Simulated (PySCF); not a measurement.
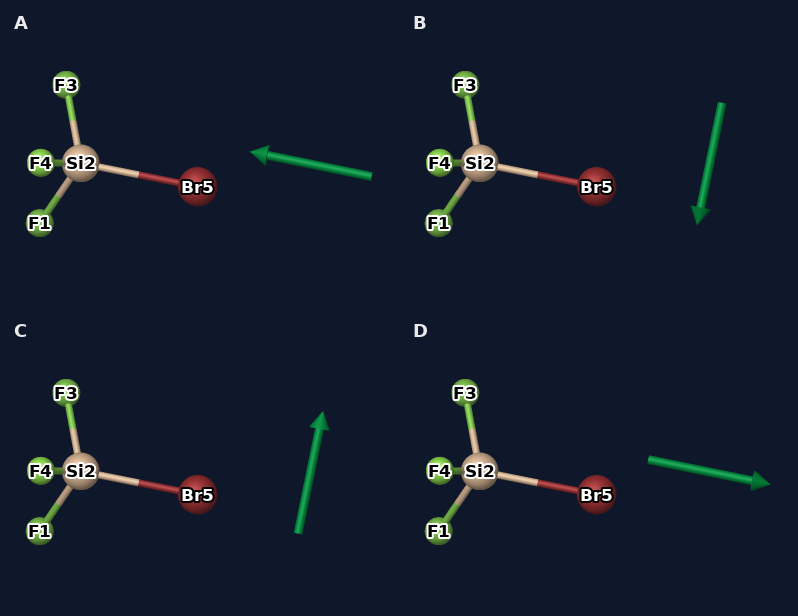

The same molecule four times, each with an arrow. Computed geometry: GFN2-xTB optimisation. No frequency run is at hand to confirm it as a minimum. Method: B3LYP/def2-SVPD, gas phase (PySCF 2.14.0).

Which arrow points along the dipole moment, from the negative to the positive end?

D. The dipole moment is 1.30 D; it points from the side of F1, F3, F4 to the side of Br5 (the outermost atoms at the two ends).

The geometry is semi-empirical. Around Br, Si such bond lengths and angles can be off by a tenth of an ångström or more and by several degrees, and values that hang on the shape move with them.

Timing: the TDDFT B3LYP/def2-SVPD run behind this (5 atoms in its input) took 9.9 s of wall time on one thread (processor not recorded).
